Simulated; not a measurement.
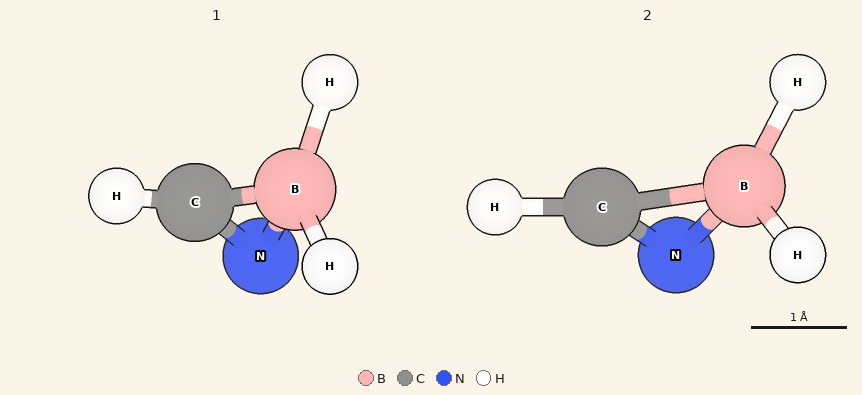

Two geometries of CH₃BN (charge −1), drawn at one scale. One is the start of a relaxation, the other its converged end. The picture is a ball-and-stick view, seen at a tilt.

These are results of RKS PBE-D4/def2-SVPD, not measurements. Set-up: force threshold 0.03 eV/Å; at most 250 steps.

Question: Which of the two is the end point?

Answer: Structure 2 is the relaxed one. The largest move after the best rigid fit is that of an H atom, 0.60 Å. Largest moves by element: H 0.60 Å, C 0.27 Å, B 0.20 Å, N 0.17 Å. Among the contacts that change: B–C 1.089 → 1.562 Å, C–H 0.835 → 1.123 Å, B–N 1.450 → 1.621 Å, C–N 1.323 → 1.278 Å. Among the angles between lasting bonds that change: H–B–H 133.1° → 114.6°, B–N–C 45.9° → 63.9°, C–B–N 60.9° → 47.3°. Over 6 geometry steps the energy falls by 9.403 eV. The largest force component goes from 38 to 0.014 eV/Å.

Cost: the run behind this (6 atoms in its input) took 7.5 s (wall time) on 2 threads of Arm Neoverse V1. Command: `dft run in.yaml --threads 2 --pin off --events-out ev --progress --plain --max-ram 4352MiB`. The host was shared, and the program was a development build.
